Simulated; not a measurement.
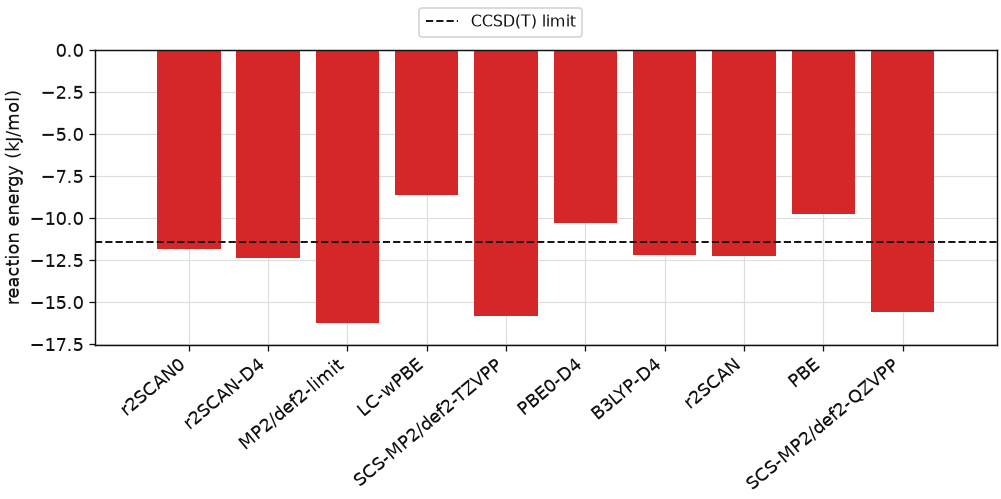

Electronic reaction energy of GeSiH₆S ([SiH3][GeH2][SH]) + PH₃ (P) → GePH₅S ([PH2][GeH2][SH]) + SiH₄ ([SiH4]) (SMILES in brackets) at several levels (functionals in def2-TZVPP unless a basis is named), isolated molecules at PBE0-D4 triple-zeta geometries, minima by their frequencies, no zero-point or thermal terms. The line is frozen-core CCSD(T) at the basis limit (MP2 extrapolated from triple and quadruple zeta, plus CCSD(T) less MP2 in a smaller set). No dispersion term is added to r2SCAN0, LC-wPBE, r2SCAN and PBE. The distance of SCS-MP2/def2-TZVPP and SCS-MP2/def2-QZVPP to the limit includes basis error.

Which level comes closest to the line (CCSD(T) limit), and which misses most?

Closest r2SCAN0 (−11.9 kJ/mol), against −11.4 kJ/mol; farthest MP2/def2-limit (−16.2 kJ/mol).

What range do the values span, the line included?

From −16.2 kJ/mol (MP2/def2-limit) to −8.6 kJ/mol (LC-wPBE).

Known limits of this run: no scalar relativity up to krypton; outer-core shells are correlated without core-valence functions, which makes the correlated values less sure.
